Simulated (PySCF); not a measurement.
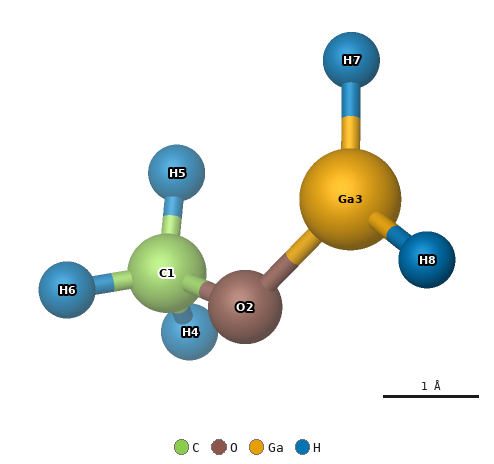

Figure 1. The input geometry (ball-and-stick view, seen at a tilt; atoms are numbered from 1 in the order of the input). Sticks mark near contacts. Bond lengths as drawn: C–H 1.10 Å, C–O 1.40 Å, Ga–H 1.55 to 1.56 Å and Ga–O 1.78 Å.

CH5GaO: property calculation

System: CH5GaO, SMILES C[O][GaH2].
Method: M06-2X/cc-pVTZ, RKS (PySCF 2.14.0).

The geometry comes from this level: PBE0-D4/def2-TZVP.

## Input (run.py)
```python
import numpy
from pyscf import gto, scf, dft, lo
from pyscf import df

mol = gto.M(
    atom=[
    ('C', (-0.616800, 0.972600, -0.422900)),
    ('O', (-0.705300, -0.273500, 0.213500)),
    ('Ga', (0.703200, -1.302000, 0.579300)),
    ('H', (-1.200200, 0.962000, -1.350600)),
    ('H', (0.414200, 1.256200, -0.676600)),
    ('H', (-1.030600, 1.754200, 0.224300)),
    ('H', (2.093900, -0.732800, 0.142900)),
    ('H', (0.341700, -2.636700, 1.290100)),
],
    basis='cc-pvtz',
    spin=0,
    verbose=3,
    max_memory=1860,
    charge=0,
)

mf = dft.RKS(mol)
mf.xc = 'm06-2x'
mf = mf.density_fit(auxbasis=df.aug_etb(mol, beta=2.0))
mf.grids.level = 4
mf.conv_tol = 1e-10
mf.kernel()
if not mf.converged:
    mf = mf.newton().run(mf.mo_coeff, mf.mo_occ)

e_final = mf.e_tot
print('E = %.10f Eh' % e_final)
dip = mf.dip_moment()
pop, q = mf.mulliken_pop()
quad = mf.quad_moment()
occ = mf.mo_coeff[:, mf.mo_occ > 0]
iaos = lo.vec_lowdin(lo.iao.iao(mol, occ), mf.get_ovlp())
c = iaos.T @ mf.get_ovlp() @ occ
pop_iao, q_iao = scf.hf.mulliken_pop(lo.iao.reference_mol(mol), (c * mf.mo_occ[mf.mo_occ > 0]) @ c.T, numpy.eye(c.shape[0]), verbose=0)
print('IAO charges', numpy.round(q_iao, 4))
```

Hardware: 1 thread of Arm Neoverse V1, 24 GiB of memory available, shared host.

Launch command:
```bash
OMP_NUM_THREADS=1 python run.py
```

## What the program printed
```
converged SCF energy = -2041.21111916328
E = -2041.2111191633 Eh
Dipole moment(X, Y, Z, Debye):  1.13169,  0.22252, -0.23370
 ** Mulliken pop  **
pop of  0 C 1s            1.96535
pop of  0 C 2s            0.79014
pop of  0 C 3s            0.17342
pop of  0 C 4s            0.33878
pop of  0 C 2px           0.30267
pop of  0 C 2py           0.24800
pop of  0 C 2pz           0.29103
pop of  0 C 3px           0.50896
pop of  0 C 3py           0.42875
pop of  0 C 3pz           0.49380
pop of  0 C 4px           0.18365
pop of  0 C 4py           0.09730
pop of  0 C 4pz           0.17774
pop of  0 C 3dxy          0.00413
pop of  0 C 3dyz          0.00592
pop of  0 C 3dz^2         0.00356
pop of  0 C 3dxz          0.00350
pop of  0 C 3dx2-y2       0.00549
pop of  0 C 4dxy          0.02010
pop of  0 C 4dyz          0.01671
pop of  0 C 4dz^2         0.01504
pop of  0 C 4dxz          0.00640
pop of  0 C 4dx2-y2       0.01120
pop of  0 C 4f-3          0.00074
pop of  0 C 4f-2          0.00120
pop of  0 C 4f-1          0.00240
pop of  0 C 4f+0          0.00018
pop of  0 C 4f+1          0.00012
pop of  0 C 4f+2          0.00098
pop of  0 C 4f+3          0.00169
pop of  1 O 1s            1.94843
pop of  1 O 2s            0.97719
pop of  1 O 3s            0.24079
pop of  1 O 4s            0.57730
pop of  1 O 2px           0.46191
pop of  1 O 2py           0.37705
pop of  1 O 2pz           0.44334
pop of  1 O 3px           0.74876
pop of  1 O 3py           0.64792
pop of  1 O 3pz           0.72509
pop of  1 O 4px           0.45022
pop of  1 O 4py           0.30001
pop of  1 O 4pz           0.47469
pop of  1 O 3dxy          0.00035
pop of  1 O 3dyz          0.00057
pop of  1 O 3dz^2         0.00020
pop of  1 O 3dxz          0.00017
pop of  1 O 3dx2-y2       0.00061
pop of  1 O 4dxy          0.00512
pop of  1 O 4dyz          0.00418
pop of  1 O 4dz^2         0.00245
pop of  1 O 4dxz          0.00280
pop of  1 O 4dx2-y2       0.00472
pop of  1 O 4f-3          0.00030
pop of  1 O 4f-2          0.00015
pop of  1 O 4f-1          0.00024
pop of  1 O 4f+0          0.00021
pop of  1 O 4f+1          0.00004
pop of  1 O 4f+2          0.00036
pop of  1 O 4f+3          0.00016
pop of  2 Ga 1s           1.99997
pop of  2 Ga 2s           2.00379
pop of  2 Ga 3s           2.00181
pop of  2 Ga 4s           0.28891
pop of  2 Ga 5s           0.69598
pop of  2 Ga 6s           0.10678
pop of  2 Ga 2px          1.99965
pop of  2 Ga 2py          1.99965
pop of  2 Ga 2pz          1.99964
pop of  2 Ga 3px          2.01811
pop of  2 Ga 3py          2.01866
pop of  2 Ga 3pz          2.02566
pop of  2 Ga 4px          0.00181
pop of  2 Ga 4py         -0.00113
pop of  2 Ga 4pz         -0.02029
pop of  2 Ga 5px          0.41697
pop of  2 Ga 5py          0.39646
pop of  2 Ga 5pz          0.17955
pop of  2 Ga 6px          0.07363
pop of  2 Ga 6py          0.07851
pop of  2 Ga 6pz          0.05371
pop of  2 Ga 3dxy         1.91816
pop of  2 Ga 3dyz         1.91105
pop of  2 Ga 3dz^2        1.91155
pop of  2 Ga 3dxz         1.91661
pop of  2 Ga 3dx2-y2      1.91833
pop of  2 Ga 4dxy         0.10803
pop of  2 Ga 4dyz         0.09264
pop of  2 Ga 4dz^2        0.09042
pop of  2 Ga 4dxz         0.09422
pop of  2 Ga 4dx2-y2      0.10499
pop of  2 Ga 5dxy         0.02028
pop of  2 Ga 5dyz         0.01516
pop of  2 Ga 5dz^2        0.00926
pop of  2 Ga 5dxz         0.02140
pop of  2 Ga 5dx2-y2      0.04018
pop of  2 Ga 4f-3         0.01168
pop of  2 Ga 4f-2         0.01047
pop of  2 Ga 4f-1         0.00235
pop of  2 Ga 4f+0         0.00483
pop of  2 Ga 4f+1         0.00502
pop of  2 Ga 4f+2         0.00394
pop of  2 Ga 4f+3         0.01269
pop of  3 H 1s            0.27944
pop of  3 H 2s            0.49070
pop of  3 H 3s            0.11622
pop of  3 H 2px           0.00249
pop of  3 H 2py           0.00065
pop of  3 H 2pz           0.00509
pop of  3 H 3px           0.00637
pop of  3 H 3py           0.00336
pop of  3 H 3pz           0.00303
pop of  3 H 3dxy          0.00010
pop of  3 H 3dyz          0.00031
pop of  3 H 3dz^2         0.00062
pop of  3 H 3dxz          0.00058
pop of  3 H 3dx2-y2       0.00020
pop of  4 H 1s            0.27847
pop of  4 H 2s            0.50018
pop of  4 H 3s            0.14091
pop of  4 H 2px           0.00580
pop of  4 H 2py           0.00108
pop of  4 H 2pz           0.00110
pop of  4 H 3px           0.00067
pop of  4 H 3py           0.00485
pop of  4 H 3pz           0.00739
pop of  4 H 3dxy          0.00053
pop of  4 H 3dyz          0.00006
pop of  4 H 3dz^2         0.00016
pop of  4 H 3dxz          0.00053
pop of  4 H 3dx2-y2       0.00045
pop of  5 H 1s            0.27945
pop of  5 H 2s            0.49072
pop of  5 H 3s            0.11619
pop of  5 H 2px           0.00167
pop of  5 H 2py           0.00385
pop of  5 H 2pz           0.00271
pop of  5 H 3px           0.00760
pop of  5 H 3py           0.00198
pop of  5 H 3pz           0.00317
pop of  5 H 3dxy          0.00032
pop of  5 H 3dyz          0.00056
pop of  5 H 3dz^2         0.00031
pop of  5 H 3dxz          0.00025
pop of  5 H 3dx2-y2       0.00037
pop of  6 H 1s            0.23673
pop of  6 H 2s            0.51393
pop of  6 H 3s            0.34218
pop of  6 H 2px           0.00175
pop of  6 H 2py           0.00033
pop of  6 H 2pz           0.00021
pop of  6 H 3px           0.00438
pop of  6 H 3py           0.00191
pop of  6 H 3pz           0.00123
pop of  6 H 3dxy          0.00031
pop of  6 H 3dyz          0.00006
pop of  6 H 3dz^2         0.00015
pop of  6 H 3dxz          0.00022
pop of  6 H 3dx2-y2       0.00041
pop of  7 H 1s            0.23691
pop of  7 H 2s            0.51502
pop of  7 H 3s            0.31709
pop of  7 H 2px           0.00019
pop of  7 H 2py           0.00170
pop of  7 H 2pz           0.00052
pop of  7 H 3px           0.00195
pop of  7 H 3py           0.00402
pop of  7 H 3pz           0.00171
pop of  7 H 3dxy          0.00024
pop of  7 H 3dyz          0.00041
pop of  7 H 3dz^2         0.00011
pop of  7 H 3dxz          0.00008
pop of  7 H 3dx2-y2       0.00036
 ** Mulliken atomic charges  **
charge of    0C =     -0.09897
charge of    1O =     -0.39535
charge of    2Ga =      0.43888
charge of    3H =      0.09085
charge of    4H =      0.05783
charge of    5H =      0.09085
charge of    6H =     -0.10380
charge of    7H =     -0.08030
Traceless quadrupole moment (Debye*A):

IAO charges [-0.1795 -0.6323  0.7638  0.1341  0.1079  0.1341 -0.1736 -0.1544]
```

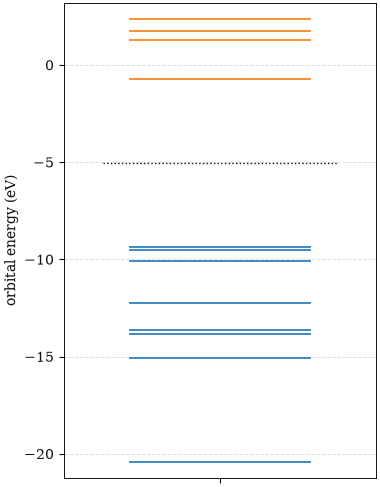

Figure 2. Orbital energies near the frontier; the dotted line parts filled from empty levels, and levels within 0.02 eV of each other stand side by side. Highest filled −9.35 eV, lowest empty −0.72 eV, 8.63 eV apart.

## Results in brief

| quantity | value |
| --- | --- |
| outcome | converged |
| total energy | −2041.211119 hartree |
| basis functions | 173 |
| HOMO | −9.35 eV |
| LUMO | −0.72 eV |
| dipole moment | 1.18 D |
| wall time | 1.8 min |
| peak memory | 0.77 GiB |
